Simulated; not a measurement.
# FH$_{2}$IN$_{2}$Si: what the fields show

The calculation's input:

```
basis:
  gaussian:
    orbitals: def2-TZVPD
crystal:
  periodic: [false, false, false]
  atoms:
    - {symbol: F, position_ang: [-1.336577, 1.068743, 0.650000]}
    - {symbol: I, position_ang: [-1.773202, -1.896038, 2.138898]}
    - {symbol: "N", position_ang: [-3.682185, 1.564620, 3.460275]}
    - {symbol: N, position_ang: [-3.468506, 1.054272, 2.347016]}
    - {symbol: Si, position_ang: [-1.755509, 0.542064, 2.119858]}
    - {symbol: H, position_ang: [-4.693941, 1.823465, 3.506539]}
    - {symbol: H, position_ang: [-0.813066, 1.089321, 3.120070]}
total_charge: 0
hamiltonian:
  xc: {name: PBE0}
output: {forces: true, orbitals: {seedname: orbitals}}
```

Command:

```sh
dft run input.yaml --threads 1 --pin off --max-ram 2610MiB --events-out events.jsonl --progress --plain --runs-dir runs
```

Geometry: B3LYP-D3(BJ)/def2-SVP; core potentials replace the inner electrons of I.

All numbers below come from isolated molecule in a Gaussian basis; Kohn-Sham density functional theory, functional PBE0.

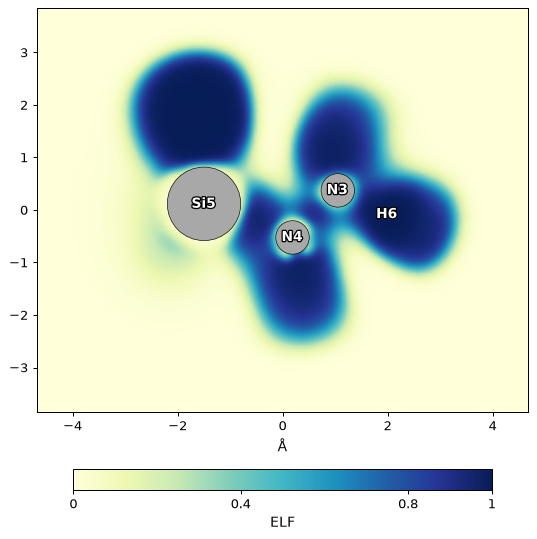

Figure 1. ELF on the plane of atoms N4, N3 and H6. Grey discs cover the atomic cores.

Q: What do the fields say about this system?

A:
- The section cuts through N, Si and H sites.
- N–N (1.24 Å): the ELF peaks at about 0.90 between the atoms, as expected for localised, covalent bonding.
- Si–N (1.80 Å): the ELF peaks at about 0.95 between the atoms, as expected for a polar covalent bond.
- N–H (1.05 Å): the ELF climbs to about 1 towards the hydrogen, as it does in any bond to H (a covalent bond by its length).
- The ELF also peaks beside N4 and N3, away from the bonds: lone-pair regions.

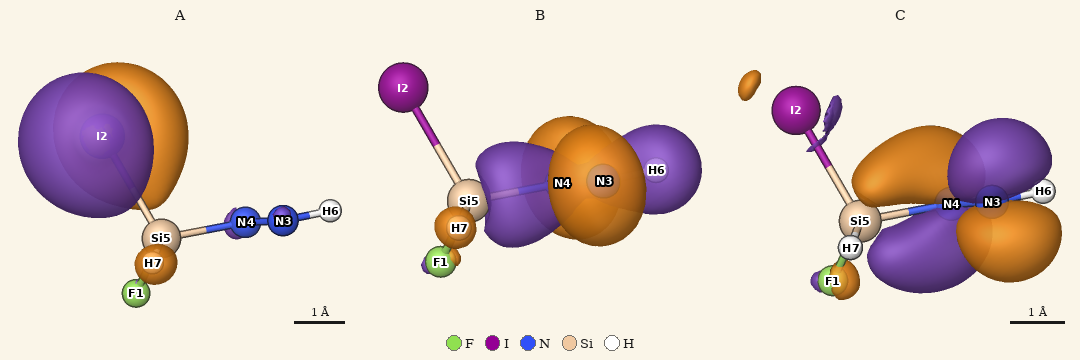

Figure 2. Three frontier orbitals at ±0.1 Å⁻³ᐟ² (orange and purple are the two phases), in no order.

Q: Which picture is the HOMO−1, the HOMO and the LUMO?

A: A is the HOMO−1 (−8.18 eV). Its weight (Hirshfeld) is mainly on I2 (about 90 %); largely a lone pair of I2. B is the HOMO (−7.00 eV). Its weight (Hirshfeld) is mainly on N4 (about 45 %), N3 (about 35 %), Si5 (about 10 %) and H6 (about 10 %). C is the LUMO (−2.48 eV). It lies mainly on N3 (about 40 %), N4 (about 35 %), Si5 (about 10 %) and I2 (about 5 %); π-antibonding (π*) across N3–N4.

Q: What is the HOMO–LUMO gap?

A: 4.52 eV between the orbital energies.

Cost: the run behind this (7 atoms in its input) needed 31 s on one thread of Intel Xeon at 2.5 GHz (Skylake/Cascade Lake). The host was shared, so the time is rough. The program was a development build.
